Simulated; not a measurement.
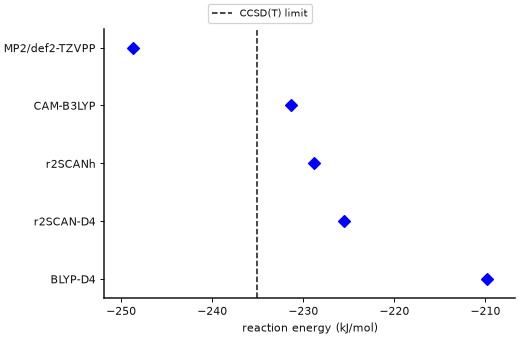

Electronic reaction energy of Si₂H₅OCl (O[SiH]([SiH3])Cl) + CH₅CdNO (C[O][Cd][NH2]) → CdSiNH₅O ([NH2][Cd][O][SiH3]) + CH₅ClOSi (C[SiH](O)Cl) (SMILES in brackets) at several levels (functionals in def2-TZVPP unless a basis is named), isolated molecules at PBE0-D4 triple-zeta geometries, minima by their frequencies, no zero-point or thermal terms. The line is frozen-core CCSD(T) at the basis limit (MP2 extrapolated from triple and quadruple zeta, plus CCSD(T) less MP2 in a smaller set). No dispersion term is added to CAM-B3LYP and r2SCANh. The distance of MP2/def2-TZVPP to the limit includes basis error. Core potentials past Kr.

What do zero-point energy and temperature add?

Zero-point change −0.4 kJ/mol; at 298.15 K and 1 bar the CCSD(T) limit plus thermal terms gives an enthalpy of reaction of −236.0 and a free energy of −237.6 kJ/mol (harmonic PBE0-D4 modes, ideal gas).

Give the values.

| level | kJ/mol | less CCSD(T) limit |
| --- | --- | --- |
| MP2/def2-TZVPP | −248.7 | −13.6 |
| CAM-B3LYP | −231.3 | 3.7 |
| r2SCANh | −228.8 | 6.3 |
| r2SCAN-D4 | −225.5 | 9.6 |
| BLYP-D4 | −209.8 | 25.3 |
| CCSD(T) limit | −235.1 | 0.0 |

Note: outer-core shells are correlated without core-valence functions, which makes the correlated values less sure; one conformer of each flexible molecule.
